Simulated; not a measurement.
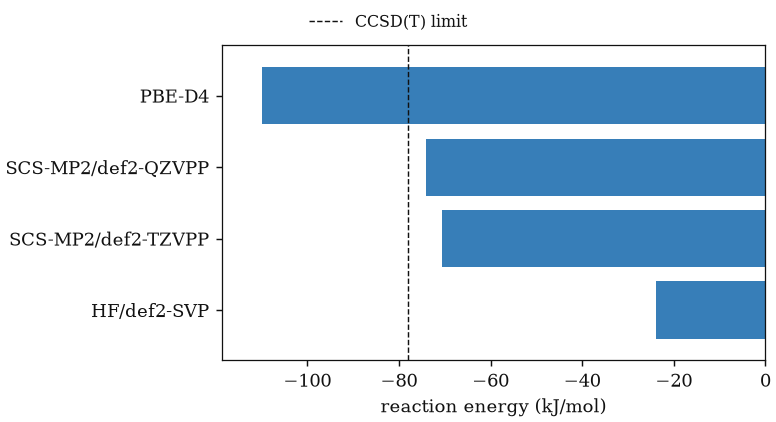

Electronic reaction energy of GeH₂Cl₂ ([Cl][GeH2][Cl]) + Cl ([Cl]) [doublet] → GeHCl₂ ([Cl][GeH][Cl]) [doublet] + HCl (Cl) (SMILES in brackets) at several levels (functionals in def2-TZVPP unless a basis is named), isolated molecules at PBE0-D4 triple-zeta geometries, minima by their frequencies, no zero-point or thermal terms. The line is frozen-core CCSD(T) at the basis limit (MP2 extrapolated from triple and quadruple zeta, plus CCSD(T) less MP2 in a smaller set). The distance of SCS-MP2/def2-QZVPP, SCS-MP2/def2-TZVPP and HF/def2-SVP to the limit includes basis error. The limit lies 6.0 kJ/mol from CCSD(T)/def2-TZVPP, so the line itself is uncertain by a part of that.

Question: Which level comes closest to the line (CCSD(T) limit), and which misses most?

Answer: Closest SCS-MP2/def2-QZVPP (−74.0 kJ/mol), against −77.9 kJ/mol; farthest HF/def2-SVP (−23.9 kJ/mol).

Question: Give the values.

Answer:
| level | kJ/mol | less CCSD(T) limit |
| --- | --- | --- |
| PBE-D4 | −109.9 | −32.0 |
| SCS-MP2/def2-QZVPP | −74.0 | 3.9 |
| SCS-MP2/def2-TZVPP | −70.6 | 7.4 |
| HF/def2-SVP | −23.9 | 54.1 |
| CCSD(T) limit | −77.9 | 0.0 |

Known limits of this run: no scalar relativity up to krypton; outer-core shells are correlated without core-valence functions, which makes the correlated values less sure.
